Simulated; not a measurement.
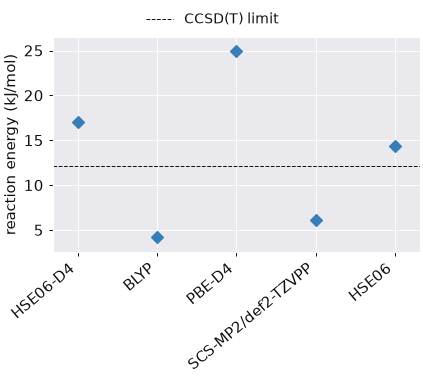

Electronic reaction energy of CH₇BSeSi (C[Se]B[SiH3]) + BH₃O (BO) → B₂SiH₆O (BOB[SiH3]) + CH₄Se (C[SeH]) (SMILES in brackets) at several levels (functionals in def2-TZVPP unless a basis is named), isolated molecules at PBE0-D4 triple-zeta geometries, minima by their frequencies, no zero-point or thermal terms. The line is frozen-core CCSD(T) at the basis limit (MP2 extrapolated from triple and quadruple zeta, plus CCSD(T) less MP2 in a smaller set). No dispersion term is added to BLYP and HSE06. The distance of SCS-MP2/def2-TZVPP to the limit includes basis error.

Q: What do zero-point energy and temperature add?

A: Zero-point change −8.5 kJ/mol; at 298.15 K and 1 bar the CCSD(T) limit plus thermal terms gives an enthalpy of reaction of 3.9 and a free energy of 0.6 kJ/mol (harmonic PBE0-D4 modes, ideal gas).

Q: Which level comes closest to the line (CCSD(T) limit), and which misses most?

A: Closest HSE06 (14.3 kJ/mol), against 12.1 kJ/mol; farthest PBE-D4 (24.9 kJ/mol).

Caveats: no scalar relativity up to krypton; outer-core shells are correlated without core-valence functions, which makes the correlated values less sure; one conformer of each flexible molecule.
